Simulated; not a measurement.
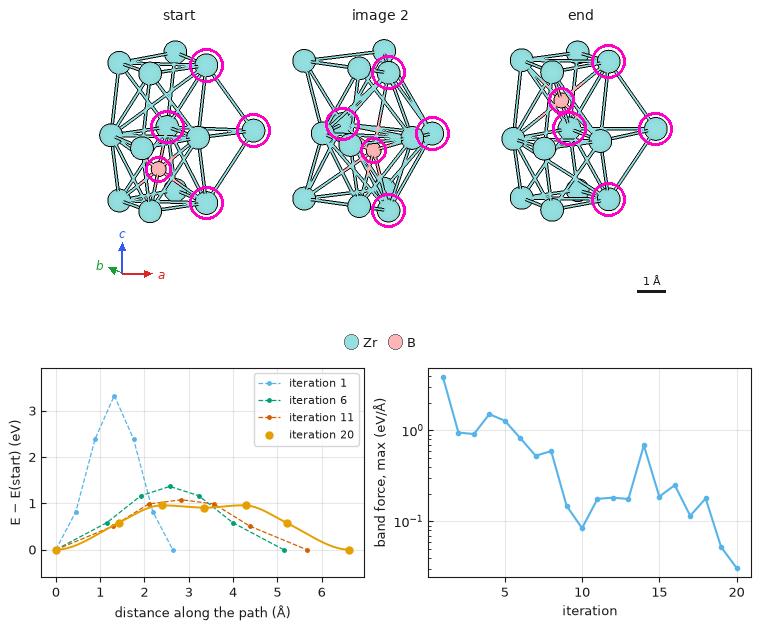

A search for the minimum-energy path of Zr with an interstitial B (13 atoms in the cell) by the nudged elastic band. Images are numbered from 0 (start) to 6 (end). The plot follows the band through its iterations. Style: ball-and-stick. Shown: the atoms within 4.3 Å of the middle of the path, slightly off an axis. The atoms that move most are ringed. Bonds to atoms that aren't drawn are left out.

Computed with DFT PBE-D3(BJ), scalar-relativistic, plane waves, PAW.

The input:
```yaml
crystal:
  lattice:
    - [6.46, 0.0, 0.0]
    - [-4.845, 8.391786, 0.0]
    - [0.0, 0.0, 5.14539]
  atoms:
    - { symbol: Zr, position: [0.00506058, 0.00729611, -0.00547505] }
    - { symbol: Zr, position: [0.16528256, 0.22239728, 0.49509449] }
    - { symbol: Zr, position: [-0.00279408, 0.32943989, 0.00163791] }
    - { symbol: Zr, position: [0.16063272, 0.54784521, 0.49575094] }
    - { symbol: Zr, position: [-0.00431933, 0.66521106, 0.01469611] }
    - { symbol: Zr, position: [0.16345048, 0.8911359, 0.49067251] }
    - { symbol: Zr, position: [0.50344445, 0.00670958, 0.00663404] }
    - { symbol: Zr, position: [0.66657368, 0.22517036, 0.50103331] }
    - { symbol: Zr, position: [0.49847132, 0.33218793, 0.00753052] }
    - { symbol: Zr, position: [0.65906769, 0.54732871, 0.50777399] }
    - { symbol: Zr, position: [0.50052806, 0.66343654, 0.01143517] }
    - { symbol: Zr, position: [0.66834868, 0.88927848, 0.48752415] }
    - { symbol: B, position: [0.33199449, 0.77734216, 0.75112362] }
basis:
  ecutwfc: 420.0
kpoints:
  mp_grid: { grid: [4, 3, 4] }
hamiltonian:
  xc: pbe
  dispersion: d3bj
scf:
  occupations: { method: gaussian, width: 0.05 }
  lower_state_search: "off"
neb:
  images: 5
  f_tol: 0.05
  initial_path: idpp
  max_iterations: 26
  spring: { min: 2.0, max: 10.0 }
  final_atoms:
    - { symbol: Zr, position: [0.00715754, 0.00730649, 0.00675468] }
    - { symbol: Zr, position: [0.16845268, 0.22278786, 0.50598155] }
    - { symbol: Zr, position: [-0.00111488, 0.32900089, -0.00109771] }
    - { symbol: Zr, position: [0.1601786, 0.54743047, 0.50589992] }
    - { symbol: Zr, position: [-0.00243185, 0.66595341, -0.01178126] }
    - { symbol: Zr, position: [0.16513622, 0.89018591, 0.5104504] }
    - { symbol: Zr, position: [0.50429948, 0.00652092, -0.00458856] }
    - { symbol: Zr, position: [0.66818782, 0.22450556, 0.49999155] }
    - { symbol: Zr, position: [0.50178854, 0.33266075, -0.00688947] }
    - { symbol: Zr, position: [0.66083231, 0.54749662, 0.49346755] }
    - { symbol: Zr, position: [0.5019129, 0.66314654, -0.01247879] }
    - { symbol: Zr, position: [0.67099891, 0.89017939, 0.51418022] }
    - { symbol: B, position: [0.33513534, 0.77671855, 1.2504307] }
  order_check: true
```

Run as
```bash
dft run input.yaml --threads 4 --pin off --max-ram 10240MiB --backend cpu --events-out ev --progress --plain --runs-dir out
```

> How did the profile develop, and is the result final?

The run is converged, with reservations. The band converged in 20 iterations. The largest component of the band force went from 3.8 to 0.031 eV/Å. The climbing image converged on the top of the path. A check of its curvatures found one unstable direction (−0.67 eV/Å²), as a transition state must have. The first iteration put the highest image at 3.33 eV. The two ends have nearly the same energy, and the highest point, image 2, lies 0.96 eV above the start. The profile has 2 maxima (images 2, 4) with a dip at image 3 (+0.91 eV), so the process runs in steps.

Limits of the set-up: the periodic images lie only 5.1 Å apart, so the values are limited by the cell's size.

Cost: the PBE-D3(BJ) path search behind this (13 atoms in its input) needed 45 min of wall time on 4 threads of Arm Neoverse V2, with a peak memory of 3.8 GiB. The host was shared, and the program was a development build.
